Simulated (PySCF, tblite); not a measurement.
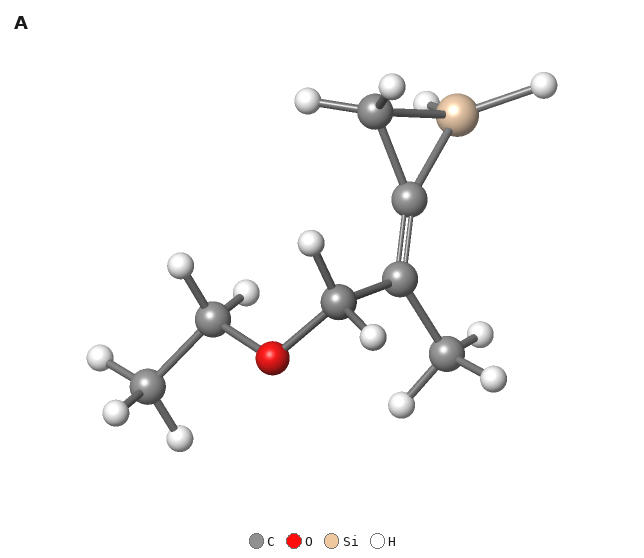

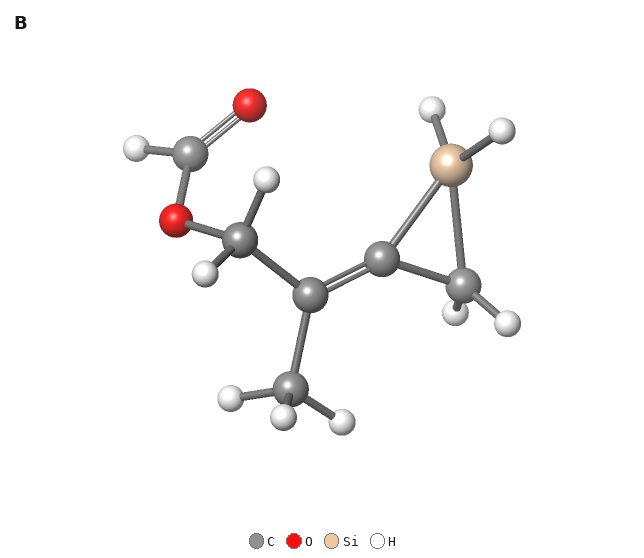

Two related species, optimised with GFN2-xTB; properties computed with PySCF 2.14.0. Both: charge 0, singlet.

> Identify both.

A is C7H14OSi (CCOC/C(C)=C1\C[SiH2]1), B is C6H10O2Si (C/C(COC=O)=C1\C[SiH2]1).

Compare them. With PBE0/pcSseg-1: dipole moment (D), HOMO–LUMO gap (eV), HOMO energy (Kohn–Sham orbital) (eV), shielding of Si (ppm), Hirshfeld charge of Si (e), IAO charge of Si (e). With GFN2-xTB: mean Si–C length (Å), mean Si–H length (Å).

```
                            quantity      A      B
                   dipole moment (D)   1.08   1.57
                  HOMO–LUMO gap (eV)   6.58   6.58
HOMO energy (Kohn–Sham orbital) (eV)  −6.90  −6.99
               shielding of Si (ppm)  497.8  490.2
          Hirshfeld charge of Si (e)   0.30   0.31
                IAO charge of Si (e)   0.63   0.66
                mean Si–C length (Å)  1.876  1.880
                mean Si–H length (Å)  1.453  1.451
```

Each is one conformer, and GFN2-xTB frequency runs at these geometries show minima.

The geometry is semi-empirical. Around Si such bond lengths and angles can be off by a tenth of an ångström or more and by several degrees, and values that hang on the shape move with them.

Wall-clock times with 19 to 23 atoms in the input: PBE0/pcSseg-1 NMR shielding in PySCF (2 runs), 66 to 86 s each. They ran on one thread of Arm Neoverse N1. Each time covers all that its run computed. The hosts were shared, so the times are rough.
